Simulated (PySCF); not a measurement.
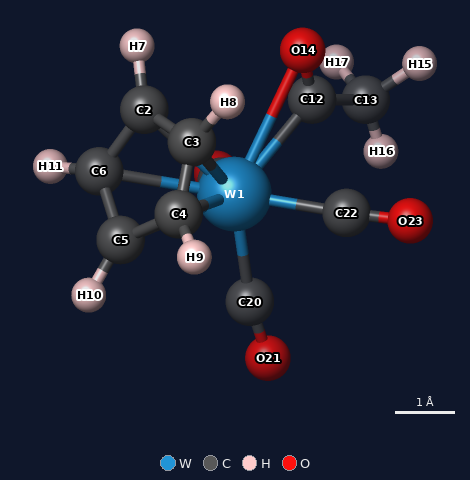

Figure 1. The structure as given in the input (ball-and-stick view, seen at a tilt; atoms are numbered from 1 in the order of the input). Sticks mark near contacts. Bond lengths as drawn: C–C 1.26 to 1.55 Å, C–H 0.99 to 1.17 Å, C–O 1.11 to 1.16 Å, C–W 1.98 to 2.38 Å and O–W 2.74 Å.

C10H8O4W: geometry relaxation (part 1 of 2)

The run: geometry relaxation of C10H8O4W (WCp(COMe)(CO)3). Method and program: PBE0-D3(BJ)/def2-SVP geometry optimisation, gas phase (PySCF 2.14.0).

It belongs to a series of runs on one base structure; here: ligand: H to COMe.

The input:
```
{"job": {"xc": "PBE0", "basis": "def2-SVP", "d3": "d3bj", "grid": 1, "maxiter": 40, "shake": 0.03, "kind": "geom"}, "charge": 0, "multiplicity": 1}
W     -0.409960    -0.126590     0.069340
C      0.672640     0.549090     1.988570
C      0.465260    -0.845630     1.985410
C     -0.763990    -1.113360     2.081780
C     -1.559840     0.096610     2.125140
C     -0.610580     1.171210     2.053300
H      1.662230     1.082830     2.059090
H      1.370590    -1.548890     2.075590
H     -1.306850    -2.076460     2.336280
H     -2.618800     0.235820     2.370320
H     -0.826490     2.200810     2.242540
C      1.434240    -0.125290    -1.083800
C      1.533540     0.218280    -2.594560
O      2.287080    -0.369540    -0.350200
H      2.413040    -0.460550    -2.960200
H      0.711870     0.083660    -3.128680
H      1.933190     1.263860    -2.654160
C     -0.494660     1.556790    -1.089990
O     -0.506730     2.465300    -1.747910
C     -2.216530    -0.085510    -0.975040
O     -3.126080    -0.127910    -1.687520
C     -0.177940    -1.631790    -1.192190
O     -0.007990    -2.423100    -1.944850
```

The first line tells a small driver script what to run in PySCF; the rest is the geometry in Å.

Machine: 2 CPU threads, shared host.

Run as:
```bash
OMP_NUM_THREADS=2 python <driver script> task.json out
```

What the program printed:
```
step   0  E = -752.59245820  max force = 0.227817
step   1  E = -752.66954217  max force = 0.060273
step   2  E = -752.67925145  max force = 0.012187
step   3  E = -752.68186313  max force = 0.019538
step   4  E = -752.68438919  max force = 0.007834
step   5  E = -752.68491898  max force = 0.002744
step   6  E = -752.68510651  max force = 0.002979
step   7  E = -752.68519118  max force = 0.002366
step   8  E = -752.68525365  max force = 0.001505
step   9  E = -752.68530133  max force = 0.002179
step  10  E = -752.68532622  max force = 0.001702
step  11  E = -752.68534330  max force = 0.000769
step  12  E = -752.68535493  max force = 0.000732
step  13  E = -752.68536533  max force = 0.000926
step  14  E = -752.68537416  max force = 0.001179
step  15  E = -752.68538394  max force = 0.000914
step  16  E = -752.68539931  max force = 0.001024
step  17  E = -752.68542254  max force = 0.001055
step  18  E = -752.68545225  max force = 0.001174
step  19  E = -752.68547623  max force = 0.001550
step  20  E = -752.68547992  max force = 0.001281
step  21  E = -752.68549437  max force = 0.000681
step  22  E = -752.68550789  max force = 0.000630
step  23  E = -752.68550681  max force = 0.000670
step  24  E = -752.68550728  max force = 0.000517
step  25  E = -752.68550998  max force = 0.000358
optimisation converged
```

Trajectory as extended XYZ (Å, eV, eV/Å), 21 of the 26 frames kept, from step=0 to step=25:
```
23
Properties=species:S:1:pos:R:3:forces:R:3 step=0 energy=-20479.08390
W    -0.4100   -0.1266    0.0693   -4.2133   2.3325  -3.4361
C     0.6726    0.5491    1.9886    1.2000   2.1716   0.2081
C     0.4653   -0.8456    1.9854   11.6331  -0.1223   0.6434
C    -0.7640   -1.1134    2.0818  -11.7148  -3.2739   2.1155
C    -1.5598    0.0966    2.1251    1.2571   0.8148   0.7302
C    -0.6106    1.1712    2.0533   -0.2564  -1.8043   0.8949
H     1.6622    1.0828    2.0591   -1.0625  -0.6536  -0.3785
H     1.3706   -1.5489    2.0756   -1.5950   0.8749  -0.3610
H    -1.3069   -2.0765    2.3363    1.0393   0.8342  -0.7317
H    -2.6188    0.2358    2.3703    0.1274  -0.3419  -0.5119
H    -0.8265    2.2008    2.2425   -0.1122   0.8388  -0.3212
C     1.4342   -0.1253   -1.0838   -4.4844   1.5400  -3.3507
C     1.5335    0.2183   -2.5946    7.2060  -0.2657   3.2313
O     2.2871   -0.3695   -0.3502    5.5539  -1.1223   2.3949
H     2.4130   -0.4606   -2.9602   -1.4733   1.1059   0.2154
H     0.7119    0.0837   -3.1287   -4.2350  -0.6366  -2.5421
H     1.9332    1.2639   -2.6542   -0.4093  -0.5605  -0.0772
C    -0.4947    1.5568   -1.0900    0.6233  -3.6611   2.2835
O    -0.5067    2.4653   -1.7479   -0.2115   2.9883  -1.8805
C    -2.2165   -0.0855   -0.9750    1.0809  -0.9690   0.2575
O    -3.1261   -0.1279   -1.6875    0.3489   0.3146   0.6890
C    -0.1779   -1.6318   -1.1922   -1.2728   4.4944   4.3643
O    -0.0080   -2.4231   -1.9448    0.9705  -4.8989  -4.4369
23
Properties=species:S:1:pos:R:3:forces:R:3 step=1 energy=-20481.18146
W    -0.4660   -0.1268    0.0549   -0.9389   1.0110  -1.6204
C     0.6707    0.5712    1.9676   -0.4690   0.1997   0.2440
C     0.4935   -0.8489    1.9945    2.8942   0.2200   0.4666
C    -0.8450   -1.1384    2.1192   -3.0994  -0.0689   0.8102
C    -1.5815    0.0981    2.1457    1.2454   0.3739   0.4795
C    -0.6285    1.1635    2.0542   -0.0336  -0.7816   0.7017
H     1.6268    1.0959    1.9926   -0.0812  -0.0599  -0.2698
H     1.3585   -1.5185    2.0549   -0.3652  -0.1151  -0.2112
H    -1.3726   -2.0695    2.3526    0.4977  -0.1328  -0.4085
H    -2.6356    0.2380    2.3778   -0.1209  -0.1588  -0.3842
H    -0.8472    2.2150    2.2217   -0.0237   0.1439  -0.3966
C     1.5069   -0.1066   -1.1243   -0.5938   0.3491  -0.2859
C     1.6847    0.2304   -2.6033    0.9863  -0.3985   0.6684
O     2.4596   -0.3462   -0.4447    0.7956  -0.1933   0.3985
H     2.5227   -0.4001   -2.9747   -0.3862   0.1380   0.0215
H     0.7909    0.0890   -3.1957   -0.4149   0.0745  -0.2975
H     2.0614    1.2653   -2.6554   -0.2817   0.0496  -0.0584
C    -0.5386    1.5267   -1.0731    0.5576  -0.9699   0.3477
O    -0.5716    2.4762   -1.7106   -0.1479   0.7211  -0.3222
C    -2.2200   -0.1236   -0.8822    0.2609  -0.5445  -0.1412
O    -3.1790   -0.1405   -1.5182   -0.3083   0.1459   0.1683
C    -0.2850   -1.6576   -1.2083    0.0024   0.8317   0.7090
O    -0.1479   -2.5030   -1.9667    0.0245  -0.8354  -0.6198
23
Properties=species:S:1:pos:R:3:forces:R:3 step=2 energy=-20481.44566
W    -0.4477   -0.1234    0.0274   -0.4672   0.2380  -0.4111
C     0.6784    0.5679    1.9638   -0.1373  -0.2910   0.1997
C     0.5158   -0.8579    2.0104    0.4428   0.5175   0.2003
C    -0.8695   -1.1323    2.1182   -0.6267   0.3149   0.3030
C    -1.5595    0.1162    2.1233    0.2257   0.1149   0.4059
C    -0.6105    1.1666    2.0400    0.0922  -0.2363   0.3820
H     1.6318    1.0864    1.9537    0.1020   0.0573  -0.1852
H     1.3514   -1.5469    2.0500    0.0152  -0.2636  -0.1387
H    -1.3837   -2.0707    2.2992    0.1973  -0.3079  -0.2103
H    -2.6255    0.2573    2.2915   -0.0957  -0.0698  -0.2593
H    -0.8248    2.2304    2.1472    0.0032  -0.0276  -0.2804
C     1.5466   -0.0950   -1.0675   -0.0095   0.0558   0.1906
C     1.6151    0.2520   -2.5351    0.3180  -0.1486   0.0527
O     2.5346   -0.3209   -0.4140   -0.1836   0.0383  -0.2177
H     2.4173   -0.3335   -2.9924    0.1712  -0.1281  -0.1817
H     0.6641    0.0983   -3.0639    0.1349   0.0416   0.0491
H     1.9097    1.3098   -2.6029   -0.0643   0.0557  -0.0600
C    -0.4206    1.4962   -1.1142   -0.1633   0.0960  -0.0450
O    -0.4263    2.4610   -1.7437    0.0067   0.0525   0.0755
C    -2.2130   -0.1685   -0.8991   -0.0385  -0.0618  -0.1382
O    -3.2165   -0.1764   -1.4647    0.0702  -0.0040   0.1840
C    -0.2634   -1.6721   -1.2071    0.0402  -0.1450  -0.0877
O    -0.1466   -2.5547   -1.9416   -0.0336   0.1011   0.1726
23
Properties=species:S:1:pos:R:3:forces:R:3 step=4 energy=-20481.58547
W    -0.5045   -0.0906    0.0104    0.2259   0.1504  -0.0850
C     0.6958    0.5770    1.9258   -0.0050  -0.1174   0.1165
C     0.5443   -0.8402    1.9719   -0.3732  -0.0681   0.0254
C    -0.8571   -1.1247    2.1216    0.4029   0.0525  -0.0166
C    -1.5439    0.1194    2.1629    0.0072  -0.0656   0.0882
C    -0.5929    1.1631    2.0554    0.0185   0.1237   0.0845
H     1.6442    1.1027    1.8246   -0.0436   0.0045  -0.0434
H     1.3619   -1.5583    1.9256   -0.0660  -0.0157  -0.0540
H    -1.3185   -2.1055    2.2338    0.0640  -0.0020  -0.0645
H    -2.6200    0.2437    2.2847    0.0176   0.0270  -0.0673
H    -0.8088    2.2297    2.0959   -0.0171   0.0081  -0.0807
C     1.5329   -0.0719   -1.0498    0.2535  -0.1194   0.2096
C     1.7392    0.2142   -2.5187   -0.1661  -0.0133  -0.1081
O     2.4819   -0.3066   -0.3403   -0.2478   0.0722  -0.1933
H     2.5772   -0.3905   -2.8988   -0.0085   0.0527   0.0426
H     0.8360    0.0468   -3.1250    0.0816  -0.0216   0.0966
H     2.0109    1.2780   -2.6161    0.0229   0.0014   0.0153
C    -0.5236    1.5494   -1.1208   -0.0345   0.1019  -0.1067
O    -0.5554    2.5419   -1.7085    0.0413  -0.2113   0.1111
C    -2.2993   -0.1758   -0.8302   -0.1290   0.0786   0.0119
O    -3.3535   -0.2020   -1.2894   -0.0692  -0.0507  -0.0406
C    -0.3415   -1.6496   -1.2166    0.0245  -0.2139  -0.1473
O    -0.2478   -2.5608   -1.9202    0.0001   0.2260   0.2059
23
Properties=species:S:1:pos:R:3:forces:R:3 step=5 energy=-20481.59988
W    -0.4972   -0.0854    0.0125   -0.1131   0.1124   0.0017
C     0.7003    0.5727    1.9328   -0.0156   0.0343   0.0295
C     0.5422   -0.8426    1.9684   -0.1411  -0.0854   0.0168
C    -0.8522   -1.1239    2.1158    0.1381   0.0670   0.0172
C    -1.5384    0.1226    2.1640    0.0421  -0.0307   0.0184
C    -0.5859    1.1689    2.0596    0.0221  -0.1011   0.0615
H     1.6485    1.0954    1.8251    0.0021   0.0105  -0.0252
H     1.3510   -1.5683    1.9085   -0.0118  -0.0043  -0.0243
H    -1.3084   -2.1084    2.2101    0.0163   0.0076  -0.0297
H    -2.6151    0.2492    2.2706   -0.0107   0.0177  -0.0307
H    -0.8007    2.2363    2.0860   -0.0065  -0.0040  -0.0371
C     1.5397   -0.0724   -1.0428   -0.0307  -0.0151   0.0536
C     1.7100    0.2167   -2.5150    0.0642  -0.0253  -0.0268
O     2.4948   -0.3001   -0.3452   -0.0461   0.0173  -0.0662
H     2.5560   -0.3685   -2.9063   -0.0030   0.0317   0.0026
H     0.7995    0.0238   -3.0965    0.0247  -0.0111   0.0167
H     1.9607    1.2854   -2.6181   -0.0117  -0.0139   0.0044
C    -0.5077    1.5445   -1.1233   -0.0005  -0.0450  -0.0284
O    -0.5230    2.5311   -1.7167    0.0068   0.0693  -0.0398
C    -2.3070   -0.1655   -0.8296    0.0256  -0.0066   0.0436
O    -3.3609   -0.2025   -1.2897    0.0437  -0.0029   0.0186
C    -0.3270   -1.6511   -1.2014   -0.0167   0.0118   0.0151
O    -0.2219   -2.5685   -1.8905    0.0218  -0.0342   0.0084
23
Properties=species:S:1:pos:R:3:forces:R:3 step=6 energy=-20481.60499
W    -0.5032   -0.0792    0.0128    0.0078   0.1532   0.0361
C     0.7067    0.5703    1.9286   -0.0200   0.0554   0.0025
C     0.5441   -0.8445    1.9590   -0.0540  -0.0751   0.0019
C    -0.8469   -1.1219    2.1139    0.0673  -0.0208   0.0006
C    -1.5323    0.1235    2.1705    0.0086  -0.0127  -0.0276
C    -0.5780    1.1676    2.0645    0.0223  -0.0558   0.0232
H     1.6537    1.0922    1.8065    0.0010   0.0036  -0.0009
H     1.3453   -1.5765    1.8815    0.0169   0.0079  -0.0014
H    -1.2976   -2.1096    2.1944   -0.0250   0.0027   0.0016
H    -2.6098    0.2516    2.2689    0.0003   0.0156   0.0050
H    -0.7925    2.2351    2.0801   -0.0026   0.0032  -0.0002
C     1.5318   -0.0677   -1.0414   -0.0704   0.0140  -0.0516
C     1.7084    0.2169   -2.5137    0.0584  -0.0102   0.0067
O     2.4858   -0.2892   -0.3428    0.0625  -0.0217   0.0309
H     2.5701   -0.3500   -2.8950    0.0131   0.0063  -0.0051
H     0.8070    0.0016   -3.0989   -0.0142  -0.0130  -0.0216
H     1.9369    1.2901   -2.6194   -0.0195  -0.0043  -0.0017
C    -0.5090    1.5474   -1.1347   -0.0180  -0.0822   0.0308
O    -0.5158    2.5314   -1.7324    0.0001   0.0549  -0.0409
C    -2.3159   -0.1614   -0.8104   -0.0127  -0.0186  -0.0121
O    -3.3743   -0.2046   -1.2585   -0.0199   0.0042  -0.0049
C    -0.3339   -1.6531   -1.1906   -0.0227   0.0770   0.0701
O    -0.2235   -2.5802   -1.8646    0.0206  -0.0838  -0.0413
23
Properties=species:S:1:pos:R:3:forces:R:3 step=8 energy=-20481.60899
W    -0.5109   -0.0605    0.0169    0.0305   0.0730   0.0224
C     0.7179    0.5696    1.9277    0.0154  -0.0257  -0.0244
C     0.5515   -0.8476    1.9450    0.0774   0.0242  -0.0198
C    -0.8349   -1.1224    2.1111   -0.0743  -0.0514  -0.0089
C    -1.5184    0.1237    2.1830   -0.0318  -0.0102  -0.0262
C    -0.5630    1.1663    2.0822   -0.0031   0.0136  -0.0222
H     1.6636    1.0913    1.7946    0.0049  -0.0050   0.0164
H     1.3493   -1.5811    1.8457    0.0158   0.0179   0.0138
H    -1.2885   -2.1101    2.1782   -0.0197   0.0109   0.0153
H    -2.5952    0.2567    2.2838    0.0047  -0.0057   0.0279
H    -0.7775    2.2339    2.1001    0.0035  -0.0012   0.0238
C     1.5226   -0.0618   -1.0529    0.0153   0.0051  -0.0269
C     1.7035    0.2035   -2.5287    0.0012  -0.0029   0.0259
O     2.4788   -0.2759   -0.3539    0.0116  -0.0156   0.0251
H     2.6004   -0.3216   -2.8882    0.0004   0.0005   0.0024
H     0.8224   -0.0702   -3.1213   -0.0142  -0.0081  -0.0100
H     1.8722    1.2855   -2.6514   -0.0214   0.0076  -0.0100
C    -0.5207    1.5551   -1.1457    0.0039   0.0139  -0.0203
O    -0.5239    2.5319   -1.7570   -0.0100  -0.0197   0.0020
C    -2.3336   -0.1455   -0.7881    0.0029  -0.0117  -0.0088
O    -3.3973   -0.1919   -1.2232   -0.0036   0.0029  -0.0019
C    -0.3417   -1.6470   -1.1661   -0.0018  -0.0172   0.0047
O    -0.2192   -2.5922   -1.8138   -0.0077   0.0048  -0.0001
23
Properties=species:S:1:pos:R:3:forces:R:3 step=9 energy=-20481.61029
W    -0.5118   -0.0482    0.0195    0.0241   0.0163  -0.0093
C     0.7282    0.5692    1.9271    0.0044  -0.0544  -0.0132
C     0.5593   -0.8486    1.9372    0.1026   0.0497  -0.0229
C    -0.8262   -1.1228    2.1090   -0.1121  -0.0223  -0.0085
C    -1.5080    0.1240    2.1904   -0.0025   0.0039  -0.0052
C    -0.5507    1.1656    2.0930   -0.0244   0.0422  -0.0301
H     1.6746    1.0896    1.7938    0.0018  -0.0049   0.0134
H     1.3584   -1.5795    1.8303    0.0051   0.0030   0.0097
H    -1.2854   -2.1081    2.1737    0.0030   0.0002   0.0097
H    -2.5835    0.2598    2.3009    0.0038  -0.0144   0.0199
H    -0.7641    2.2333    2.1206    0.0043  -0.0006   0.0201
C     1.5194   -0.0579   -1.0604    0.0457  -0.0026   0.0215
C     1.6917    0.1929   -2.5391   -0.0170   0.0054   0.0079
O     2.4789   -0.2662   -0.3634   -0.0293  -0.0040  -0.0101
H     2.6113   -0.2971   -2.8903   -0.0004  -0.0012   0.0009
H     0.8229   -0.1284   -3.1276    0.0026  -0.0044   0.0047
H     1.8083    1.2796   -2.6797   -0.0147   0.0032  -0.0099
C    -0.5255    1.5602   -1.1546    0.0048   0.0405  -0.0260
O    -0.5317    2.5299   -1.7778   -0.0105  -0.0492   0.0249
C    -2.3384   -0.1345   -0.7794    0.0138   0.0035   0.0021
O    -3.4035   -0.1808   -1.2110    0.0071  -0.0037   0.0018
C    -0.3459   -1.6436   -1.1504    0.0097  -0.0618  -0.0256
O    -0.2211   -2.5987   -1.7839   -0.0218   0.0559   0.0242
23
Properties=species:S:1:pos:R:3:forces:R:3 step=10 energy=-20481.61096
W    -0.5103   -0.0398    0.0214    0.0486  -0.0351   0.0122
C     0.7370    0.5693    1.9262    0.0161  -0.0308   0.0009
C     0.5681   -0.8482    1.9314    0.0611   0.0475  -0.0100
C    -0.8178   -1.1225    2.1078   -0.0875   0.0106  -0.0035
C    -1.4976    0.1252    2.1964    0.0003   0.0088   0.0135
C    -0.5404    1.1672    2.0995   -0.0183   0.0117  -0.0250
H     1.6842    1.0885    1.7949    0.0028   0.0005   0.0038
H     1.3691   -1.5768    1.8210   -0.0081  -0.0037   0.0032
H    -1.2807   -2.1061    2.1732    0.0169  -0.0042   0.0025
H    -2.5718    0.2613    2.3177   -0.0020  -0.0155   0.0054
H    -0.7525    2.2349    2.1370    0.0053  -0.0034   0.0105
C     1.5181   -0.0548   -1.0659    0.0401  -0.0024   0.0341
C     1.6792    0.1842   -2.5473   -0.0112   0.0066  -0.0068
O     2.4809   -0.2581   -0.3717   -0.0416   0.0026  -0.0283
H     2.6147   -0.2773   -2.8954   -0.0029   0.0015   0.0007
H     0.8202   -0.1765   -3.1279    0.0102  -0.0033   0.0099
H     1.7523    1.2723   -2.7047   -0.0067  -0.0009  -0.0048
C    -0.5302    1.5628   -1.1595    0.0049   0.0410  -0.0259
O    -0.5432    2.5269   -1.7911   -0.0083  -0.0295   0.0183
C    -2.3373   -0.1269   -0.7732   -0.0034   0.0093   0.0020
O    -3.4029   -0.1739   -1.2034   -0.0054  -0.0068  -0.0031
C    -0.3509   -1.6411   -1.1405    0.0091  -0.0597  -0.0336
O    -0.2307   -2.6010   -1.7675   -0.0201   0.0553   0.0240
23
Properties=species:S:1:pos:R:3:forces:R:3 step=11 energy=-20481.61143
W    -0.5078   -0.0366    0.0231    0.0266  -0.0396  -0.0076
C     0.7453    0.5706    1.9248   -0.0047  -0.0077   0.0113
C     0.5763   -0.8460    1.9290    0.0123   0.0166  -0.0017
C    -0.8105   -1.1209    2.1091   -0.0319   0.0225  -0.0028
C    -1.4895    0.1265    2.2018    0.0168   0.0117   0.0164
C    -0.5321    1.1685    2.1022   -0.0126   0.0096  -0.0114
H     1.6929    1.0893    1.7944   -0.0016   0.0036  -0.0035
H     1.3777   -1.5738    1.8178   -0.0081  -0.0130  -0.0025
H    -1.2735   -2.1041    2.1769    0.0189  -0.0093  -0.0016
H    -2.5629    0.2612    2.3310   -0.0010  -0.0072  -0.0065
H    -0.7431    2.2360    2.1458    0.0030   0.0010   0.0014
C     1.5176   -0.0524   -1.0700    0.0082   0.0022   0.0214
C     1.6694    0.1792   -2.5532   -0.0039   0.0051  -0.0131
O     2.4832   -0.2517   -0.3790   -0.0200   0.0001  -0.0173
H     2.6141   -0.2633   -2.9009    0.0009   0.0020  -0.0008
H     0.8171   -0.2082   -3.1264    0.0085  -0.0028   0.0053
H     1.7133    1.2671   -2.7222   -0.0022  -0.0025  -0.0006
C    -0.5339    1.5638   -1.1625   -0.0028   0.0068   0.0007
O    -0.5543    2.5244   -1.7987   -0.0032  -0.0083   0.0084
C    -2.3370   -0.1246   -0.7676    0.0019   0.0098   0.0085
O    -3.4032   -0.1733   -1.1964    0.0027  -0.0049   0.0010
C    -0.3567   -1.6407   -1.1369   -0.0001  -0.0158  -0.0117
O    -0.2452   -2.6013   -1.7638   -0.0080   0.0201   0.0066
23
Properties=species:S:1:pos:R:3:forces:R:3 step=12 energy=-20481.61174
W    -0.5055   -0.0365    0.0247    0.0234  -0.0376   0.0030
C     0.7520    0.5727    1.9230   -0.0019   0.0143   0.0115
C     0.5841   -0.8435    1.9279   -0.0219  -0.0047   0.0074
C    -0.8031   -1.1189    2.1117    0.0141   0.0217  -0.0005
C    -1.4816    0.1282    2.2067    0.0052   0.0050   0.0128
C    -0.5253    1.1709    2.1029    0.0007  -0.0082  -0.0008
H     1.6992    1.0919    1.7910   -0.0016   0.0044  -0.0069
H     1.3849   -1.5718    1.8156   -0.0073  -0.0072  -0.0031
H    -1.2638   -2.1031    2.1817    0.0112  -0.0046  -0.0014
H    -2.5548    0.2610    2.3401   -0.0019   0.0006  -0.0102
H    -0.7361    2.2383    2.1486    0.0018   0.0009  -0.0033
C     1.5161   -0.0510   -1.0742   -0.0162   0.0063  -0.0068
C     1.6615    0.1762   -2.5589    0.0061   0.0014  -0.0051
O     2.4840   -0.2470   -0.3860    0.0033  -0.0037  -0.0014
H     2.6121   -0.2532   -2.9066    0.0009   0.0033  -0.0004
H     0.8144   -0.2289   -3.1272    0.0014  -0.0035  -0.0002
H     1.6863    1.2635   -2.7351   -0.0013  -0.0010   0.0015
C    -0.5389    1.5625   -1.1623   -0.0045  -0.0104   0.0106
O    -0.5661    2.5218   -1.7997   -0.0008   0.0160  -0.0060
C    -2.3365   -0.1254   -0.7597   -0.0048   0.0034   0.0056
O    -3.4038   -0.1762   -1.1855   -0.0029  -0.0007  -0.0002
C    -0.3626   -1.6412   -1.1356   -0.0052   0.0175   0.0032
O    -0.2594   -2.6008   -1.7649    0.0021  -0.0131  -0.0094
```

Run time: the PBE0-D3(BJ)/def2-SVP geometry optimisation behind this (23 atoms in its input) needed 11 min (wall time) on 2 threads of AMD EPYC 9R45, with a peak memory of 2.2 GiB. The machine was shared, so the time is rough.
